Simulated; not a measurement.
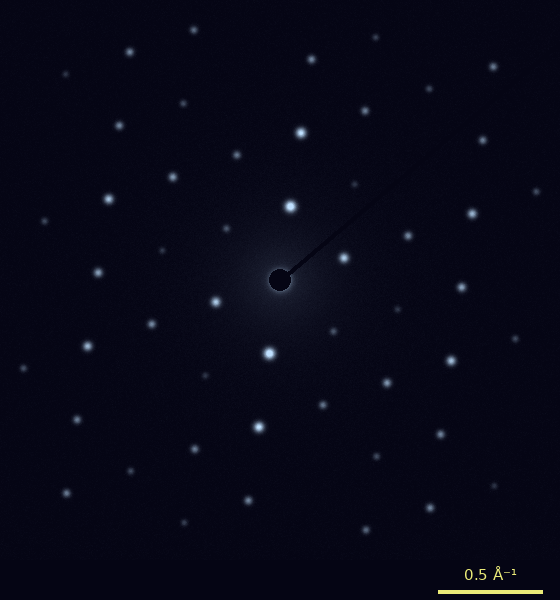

Computed electron diffraction pattern, 200 kV, single scattering only, B = 0.3 Å².

> Describe the geometry of this pattern.

The spots form a centred rectangular net whose two shortest vectors correspond to d = 3.06 Å and 2.79 Å, 62.8° apart.

> What is the point symmetry of the pattern, intensities included?

2. A zero-layer kinematic pattern is always centrosymmetric (Friedel's law).

> Which crystal and zone produced it?

This cannot be fixed from one zone alone; the pattern is [101] of Ti2TeS, space group P-3m1 (No. 164), a = 3.53 Å, c = 6.83 Å (hexagonal axes). The net vectors are 0 1 0 and 1 0 -1 (weak). Structure: the geometry relaxed with the program, DFT PBE, scalar-relativistic, plane waves, PAW; the starting structure was generated, so it need not be a known form of this composition.

Timing: the PBE cell relaxation behind this (4 atoms in its input) took 1.7 min of wall time on one thread (processor not recorded). The program was a development build.
